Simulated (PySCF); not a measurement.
# MoBr₃O radical: EPR parameters

What do calculations give for the EPR parameters of MoBr₃O radical (`[O]=[Mo]([Br])([Br])[Br]`)?

Computed with PySCF 2.14.0 and routines of our own; the level stands in each step. Atoms count from 0.

## 1. The starting structure

5 atoms, charge 0, multiplicity 2; geometry from: GFN2-xTB.

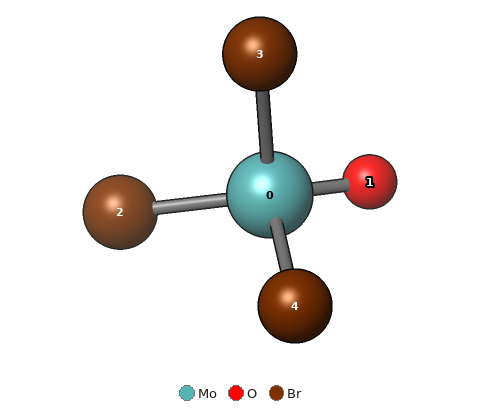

The starting geometry (molybdenum teal, oxygen red, bromine brown); sticks join atoms by distance alone.

## 2. Optimising the geometry at PBE0-D3(BJ)/def2-SVP

The job: settings as JSON, then the geometry in Å.

```
{"job": {"xc": "PBE0", "basis": "def2-SVP", "d3": "d3bj", "grid": 1, "maxiter": 30, "shake": 0.03, "kind": "geom"}, "charge": 0, "multiplicity": 2}
Mo     0.227790    -0.079020     0.288680
O     -0.115000    -0.031090     1.874840
Br     2.180740     0.002780    -0.831870
Br    -1.056570     1.802680    -0.669760
Br    -1.162110    -1.805830    -0.724010
```

The run is started by

```console
> OMP_NUM_THREADS=1 python heavy_run.py task.json out
```

This one command runs all jobs of the session in turn.

The program printed:

```text
step   0  E = -7864.09072710  max force = 0.079570
step   1  E = -7864.10384769  max force = 0.020121
step   2  E = -7864.10534867  max force = 0.005183
step   3  E = -7864.10580995  max force = 0.004437
step   4  E = -7864.10539636  max force = 0.005022
step   5  E = -7864.10589039  max force = 0.002755
step   6  E = -7864.10593124  max force = 0.000948
step   7  E = -7864.10600198  max force = 0.000358
step   8  E = -7864.10599037  max force = 0.000128
step   9  E = -7864.10599500  max force = 0.000214
step  10  E = -7864.10599859  max force = 0.000286
step  11  E = -7864.10600014  max force = 0.000318
optimisation converged
```

Run time: 4.3 min. Hardware: 1 thread of AMD EPYC 9R45, shared host; peak memory 0.7 GiB.

Along the way: (the energy doesn't fall at every step)

```csv
step,energy from step 0 (eV),largest force component (eV/Å)
0,0.0000,4.0917
1,-0.3570,1.0347
2,-0.3979,0.2665
3,-0.4104,0.2282
4,-0.3992,0.2582
5,-0.4126,0.1417
6,-0.4137,0.0487
7,-0.4157,0.0184
8,-0.4153,0.0066
9,-0.4155,0.0110
10,-0.4156,0.0147
11,-0.4156,0.0164
```

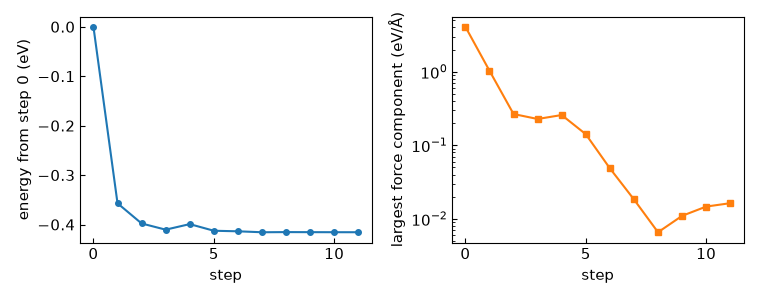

Energy and force, step by step.

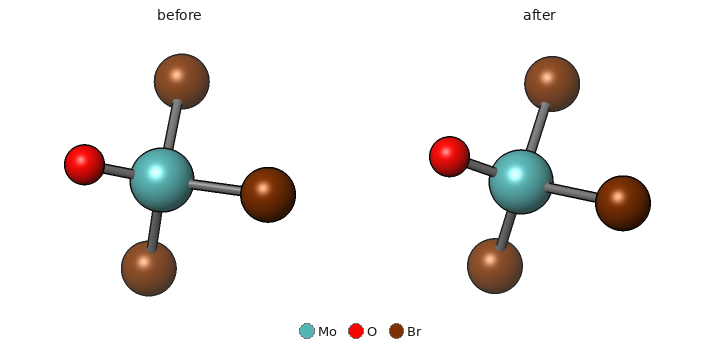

Before and after, at one scale.

Close pairs (by a distance rule), those that changed most:

```csv
bond,before (Å),after (Å),change (Å)
Mo0–Br2,2.253,2.401,+0.148
Mo0–Br3,2.472,2.394,-0.077
Mo0–Br4,2.437,2.398,-0.039
Mo0–O1,1.623,1.641,+0.017
```

The end geometry stands in the next job.

```csv
at the end point,value
point group (found at 0.08 Å tolerance),C1
"rotational constants (GHz, main isotopes)","0.794, 0.632, 0.430"
dipole moment (D),0.89
⟨S²⟩,0.756
```

## 3. EPR parameters: PBE0/pcH-1 Br:dyall-v2z Mo:dyall-v2z, spin–orbit

The job: settings as JSON, then the geometry in Å.

```
{"job": {"kind": "hepr", "xc": "PBE0", "basis": {"default": "pcH-1", "Br": "dyall-v2z", "Mo": "dyall-v2z"}, "rel": "so"}, "charge": 0, "multiplicity": 2}
Mo     0.103927    -0.107510     0.196844
O     -0.063018     0.147519     1.809219
Br     2.349995    -0.157527    -0.649156
Br    -0.908390     1.802899    -0.831480
Br    -1.407665    -1.795862    -0.587546
```

Level: PBE0/pcH-1 Br:dyall-v2z Mo:dyall-v2z EPR parameters from three collinear SCF solutions, X2C with spin-orbit coupling, screened-nuclear two-electron part, Gaussian nuclei, gas phase.

The program printed:

```text
spin-free SCF
start: lowest of 5 solutions in x2c-SVPall, at 0.0000 0.0000 0.0000 0.0000 0.0000 Eh above it
final grid: 64840 points
cycle   1  E = -11941.6186532684  dE = -1.516e+00  |g| = 1.832e+00  |ddm| = 6.491e-01
cycle   2  E = -11941.6130160009  dE =  5.637e-03  |g| = 2.078e-01  |ddm| = 1.254e-01
cycle   3  E = -11941.5282301116  dE =  8.479e-02  |g| = 5.310e-01  |ddm| = 4.011e-01
cycle   4  E = -11941.6139785880  dE = -8.575e-02  |g| = 1.519e-01  |ddm| = 3.686e-01
cycle   5  E = -11941.6205686620  dE = -6.590e-03  |g| = 3.089e-02  |ddm| = 6.798e-02
cycle   6  E = -11941.6209849158  dE = -4.163e-04  |g| = 7.651e-03  |ddm| = 2.817e-02
cycle   7  E = -11941.6210019372  dE = -1.702e-05  |g| = 2.426e-03  |ddm| = 4.235e-03
cycle   8  E = -11941.6210043606  dE = -2.423e-06  |g| = 1.901e-04  |ddm| = 1.764e-03
cycle   9  E = -11941.6210043959  dE = -3.530e-08  |g| = 6.682e-05  |ddm| = 3.226e-04
cycle  10  E = -11941.6210044088  dE = -1.289e-08  |g| = 3.094e-05  |ddm| = 2.491e-04
cycle  11  E = -11941.6210044147  dE = -5.872e-09  |g| = 2.383e-05  |ddm| = 2.047e-04
converged SCF energy = -11941.6210044147
two-component SCF, magnetisation along principal axis 1
cycle   1  E = -11941.2039586579  dE = -1.194e+04  |FDS-SDF| = 6.150e+01
cycle   2  E = -11942.1169959503  dE = -9.130e-01  |FDS-SDF| = 2.450e-01
cycle   3  E = -11942.1177189861  dE = -7.230e-04  |FDS-SDF| = 1.060e-02
cycle   4  E = -11942.1178030845  dE = -8.410e-05  |FDS-SDF| = 7.260e-03
cycle   5  E = -11942.1178179235  dE = -1.484e-05  |FDS-SDF| = 7.084e-03
cycle   6  E = -11942.1178364685  dE = -1.854e-05  |FDS-SDF| = 3.689e-03
cycle   7  E = -11942.1178463504  dE = -9.882e-06  |FDS-SDF| = 1.072e-03
cycle   8  E = -11942.1178492399  dE = -2.890e-06  |FDS-SDF| = 8.876e-04
cycle   9  E = -11942.1178505523  dE = -1.312e-06  |FDS-SDF| = 6.761e-04
cycle  10  E = -11942.1178522752  dE = -1.723e-06  |FDS-SDF| = 4.610e-04
cycle  11  E = -11942.1178541018  dE = -1.827e-06  |FDS-SDF| = 2.520e-04
cycle  12  E = -11942.1178546361  dE = -5.343e-07  |FDS-SDF| = 1.450e-04
cycle  13  E = -11942.1178547913  dE = -1.552e-07  |FDS-SDF| = 8.043e-05
cycle  14  E = -11942.1178548220  dE = -3.064e-08  |FDS-SDF| = 4.633e-05
cycle  15  E = -11942.1178548301  dE = -8.076e-09  |FDS-SDF| = 3.054e-05
converged, E = -11942.1178548301
two-component SCF, magnetisation along principal axis 2
cycle   1  E = -11941.2039586580  dE = -1.194e+04  |FDS-SDF| = 6.150e+01
cycle   2  E = -11942.1169966604  dE = -9.130e-01  |FDS-SDF| = 2.450e-01
cycle   3  E = -11942.1177203832  dE = -7.237e-04  |FDS-SDF| = 1.061e-02
cycle   4  E = -11942.1178049599  dE = -8.458e-05  |FDS-SDF| = 7.262e-03
cycle   5  E = -11942.1178200044  dE = -1.504e-05  |FDS-SDF| = 7.089e-03
cycle   6  E = -11942.1178387596  dE = -1.876e-05  |FDS-SDF| = 3.701e-03
cycle   7  E = -11942.1178488964  dE = -1.014e-05  |FDS-SDF| = 1.092e-03
cycle   8  E = -11942.1178519735  dE = -3.077e-06  |FDS-SDF| = 9.095e-04
cycle   9  E = -11942.1178533995  dE = -1.426e-06  |FDS-SDF| = 6.995e-04
cycle  10  E = -11942.1178553178  dE = -1.918e-06  |FDS-SDF| = 4.844e-04
cycle  11  E = -11942.1178574218  dE = -2.104e-06  |FDS-SDF| = 2.733e-04
cycle  12  E = -11942.1178580931  dE = -6.713e-07  |FDS-SDF| = 1.604e-04
cycle  13  E = -11942.1178582994  dE = -2.063e-07  |FDS-SDF| = 9.214e-05
cycle  14  E = -11942.1178583440  dE = -4.461e-08  |FDS-SDF| = 5.757e-05
cycle  15  E = -11942.1178583588  dE = -1.479e-08  |FDS-SDF| = 4.147e-05
converged, E = -11942.1178583588
two-component SCF, magnetisation along principal axis 3
cycle   1  E = -11941.2039586579  dE = -1.194e+04  |FDS-SDF| = 6.150e+01
cycle   2  E = -11942.1169948896  dE = -9.130e-01  |FDS-SDF| = 2.450e-01
cycle   3  E = -11942.1177163537  dE = -7.215e-04  |FDS-SDF| = 1.058e-02
cycle   4  E = -11942.1177992880  dE = -8.293e-05  |FDS-SDF| = 7.254e-03
cycle   5  E = -11942.1178137268  dE = -1.444e-05  |FDS-SDF| = 7.067e-03
cycle   6  E = -11942.1178319467  dE = -1.822e-05  |FDS-SDF| = 3.655e-03
cycle   7  E = -11942.1178416116  dE = -9.665e-06  |FDS-SDF| = 1.071e-03
cycle   8  E = -11942.1178445644  dE = -2.953e-06  |FDS-SDF| = 9.010e-04
cycle   9  E = -11942.1178459792  dE = -1.415e-06  |FDS-SDF| = 6.981e-04
cycle  10  E = -11942.1178479952  dE = -2.016e-06  |FDS-SDF| = 5.092e-04
cycle  11  E = -11942.1178506119  dE = -2.617e-06  |FDS-SDF| = 3.108e-04
cycle  12  E = -11942.1178516412  dE = -1.029e-06  |FDS-SDF| = 1.872e-04
cycle  13  E = -11942.1178519846  dE = -3.433e-07  |FDS-SDF| = 1.040e-04
cycle  14  E = -11942.1178520476  dE = -6.303e-08  |FDS-SDF| = 6.097e-05
cycle  15  E = -11942.1178520629  dE = -1.528e-08  |FDS-SDF| = 4.122e-05
converged, E = -11942.1178520629

g tensor 1.93773 1.98261 2.08164   isotropic 2.00066

Hyperfine (MHz)
atom isotope      a_iso        A1        A2        A3
  0   95Mo      112.03      68.46      89.02     178.62
  1    17O        2.55      -1.61      -0.08       9.35
  2   79Br       26.57     -39.55       5.73     113.53
  3   79Br       11.91    -122.19     -36.53     194.45
  4   79Br       25.47     -71.94      -9.24     157.60

Field gradients (au) and densities at the nuclei (bohr^-3)
atom        Vxx        Vyy        Vzz        centre      nuclear mean
  0 Mo     0.2624     1.0432    -1.3057      89399.915      87980.010
  1 O     -0.0636    -0.2158     0.2795        313.108        313.098
  2 Br    -0.1715    -2.0302     2.2017      40817.467      40757.714
  3 Br    -1.6361    -2.2272     3.8633      40817.479      40757.726
  4 Br    -0.7743    -2.0950     2.8693      40817.463      40757.710
without picture change
  0 Mo                          -1.3682                    173378.944
  2 Br                           2.2717                     66240.823
  3 Br                           3.9899                     66240.844
  4 Br                           2.9621                     66240.818
```

Wall time 14 min (1 thread of AMD EPYC 9R45, shared host); peak memory 2 GiB.

Key values:

```csv
quantity,value
g(iso),2.0007
```

Mulliken spin populations:

```csv
atom,value (e)
Mo0,0.87
O1,-0.06
Br2,0.04
Br3,0.09
Br4,0.06
```

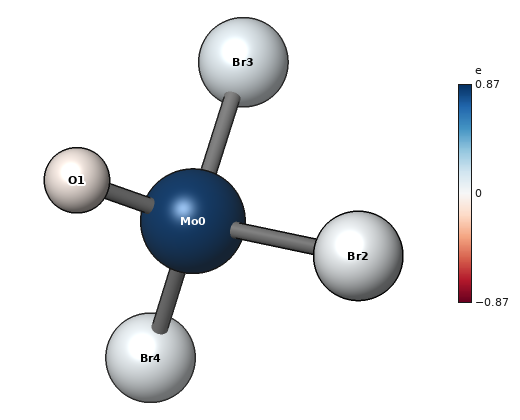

Mulliken spin populations, as colours on the atoms.

## 4. EPR parameters: PBE0/pcH-1 Br:dyall-v2z Mo:dyall-v2z, spin-free

The job: settings as JSON, then the geometry in Å.

```
{"job": {"kind": "hepr", "xc": "PBE0", "basis": {"default": "pcH-1", "Br": "dyall-v2z", "Mo": "dyall-v2z"}, "rel": "sf"}, "charge": 0, "multiplicity": 2}
Mo     0.103927    -0.107510     0.196844
O     -0.063018     0.147519     1.809219
Br     2.349995    -0.157527    -0.649156
Br    -0.908390     1.802899    -0.831480
Br    -1.407665    -1.795862    -0.587546
```

With the program's defaults for keys left out, this is: PBE0/pcH-1 Br:dyall-v2z Mo:dyall-v2z EPR parameters from three collinear SCF solutions, X2C without spin-orbit coupling, Gaussian nuclei, gas phase.

The program printed:

```text
spin-free SCF
start: lowest of 5 solutions in x2c-SVPall, at 0.0000 0.0000 0.0000 0.0000 0.0000 Eh above it
final grid: 64840 points
cycle   1  E = -11941.6186532684  dE = -1.516e+00  |g| = 1.832e+00  |ddm| = 6.491e-01
cycle   2  E = -11941.6130160009  dE =  5.637e-03  |g| = 2.078e-01  |ddm| = 1.254e-01
cycle   3  E = -11941.5282301116  dE =  8.479e-02  |g| = 5.310e-01  |ddm| = 4.011e-01
cycle   4  E = -11941.6139785880  dE = -8.575e-02  |g| = 1.519e-01  |ddm| = 3.686e-01
cycle   5  E = -11941.6205686620  dE = -6.590e-03  |g| = 3.089e-02  |ddm| = 6.798e-02
cycle   6  E = -11941.6209849158  dE = -4.163e-04  |g| = 7.651e-03  |ddm| = 2.817e-02
cycle   7  E = -11941.6210019372  dE = -1.702e-05  |g| = 2.426e-03  |ddm| = 4.235e-03
cycle   8  E = -11941.6210043606  dE = -2.423e-06  |g| = 1.901e-04  |ddm| = 1.764e-03
cycle   9  E = -11941.6210043959  dE = -3.530e-08  |g| = 6.682e-05  |ddm| = 3.226e-04
cycle  10  E = -11941.6210044088  dE = -1.289e-08  |g| = 3.094e-05  |ddm| = 2.491e-04
cycle  11  E = -11941.6210044147  dE = -5.872e-09  |g| = 2.383e-05  |ddm| = 2.047e-04
converged SCF energy = -11941.6210044147
two-component SCF, magnetisation along principal axis 1
cycle   1  E = -11941.6210044149  dE = -1.194e+04  |FDS-SDF| = 3.370e-05
cycle   2  E = -11941.6210044158  dE = -9.586e-10  |FDS-SDF| = 4.564e-05
converged, E = -11941.6210044158
two-component SCF, magnetisation along principal axis 2
cycle   1  E = -11941.6210044150  dE = -1.194e+04  |FDS-SDF| = 3.370e-05
cycle   2  E = -11941.6210044158  dE = -8.367e-10  |FDS-SDF| = 4.564e-05
converged, E = -11941.6210044158
two-component SCF, magnetisation along principal axis 3
cycle   1  E = -11941.6210044149  dE = -1.194e+04  |FDS-SDF| = 3.370e-05
cycle   2  E = -11941.6210044158  dE = -9.732e-10  |FDS-SDF| = 4.564e-05
converged, E = -11941.6210044158

g tensor 2.00240 2.00243 2.00270   isotropic 2.00251

Hyperfine (MHz)
atom isotope      a_iso        A1        A2        A3
  0   95Mo      101.24      63.16      75.72     164.85
  1    17O        4.06      -2.00       2.19      11.99
  2   79Br       16.14     -54.29     -23.16     125.87
  3   79Br       -0.74    -128.28     -84.13     210.19
  4   79Br       12.41     -85.26     -49.04     171.54

Field gradients (au) and densities at the nuclei (bohr^-3)
atom        Vxx        Vyy        Vzz        centre      nuclear mean
  0 Mo     0.2597     1.0491    -1.3088      89380.320      87960.394
  1 O     -0.0649    -0.2165     0.2814        313.109        313.099
  2 Br    -0.1695    -2.0341     2.2036      40813.940      40754.187
  3 Br    -1.6404    -2.2356     3.8761      40813.953      40754.200
  4 Br    -0.7750    -2.0995     2.8745      40813.937      40754.184
without picture change
  0 Mo                          -1.3713                    173381.789
  2 Br                           2.2749                     66241.373
  3 Br                           4.0048                     66241.394
  4 Br                           2.9690                     66241.368
```

Wall time 4.1 min (1 thread of AMD EPYC 9R45, shared host); peak memory 1.8 GiB.

Key values:

```csv
quantity,value
g(iso),2.0025
```

## 5. Outcome

| quantity | value |
| --- | --- |
| point group | C1 |
| rotational constants (main isotopes) | 0.79, 0.63, 0.43 GHz |
| g(iso) (step 3, PBE0/pcH-1 Br:dyall-v2z Mo:dyall-v2z, spin–orbit) | 2.0007 |
| a(iso) (step 3, PBE0/pcH-1 Br:dyall-v2z Mo:dyall-v2z, spin–orbit) | 95Mo Mo0 112.0, 79Br Br2 26.6, 79Br Br4 25.5 MHz |
| g(iso) (step 4, PBE0/pcH-1 Br:dyall-v2z Mo:dyall-v2z, spin-free) | 2.0025 |
| a(iso) (step 4, PBE0/pcH-1 Br:dyall-v2z Mo:dyall-v2z, spin-free) | 95Mo Mo0 101.2, 79Br Br2 16.1, 79Br Br4 12.4 MHz |

The start was shaken at random, so part of the energy gained undoes that. Relaxing lowered the energy by 0.416 eV in 11 steps; the close pair that moved most is Mo0–Br2, from 2.253 to 2.401 Å. Without spin-orbit coupling g stays near the free electron's, so those rows hold no g shift.
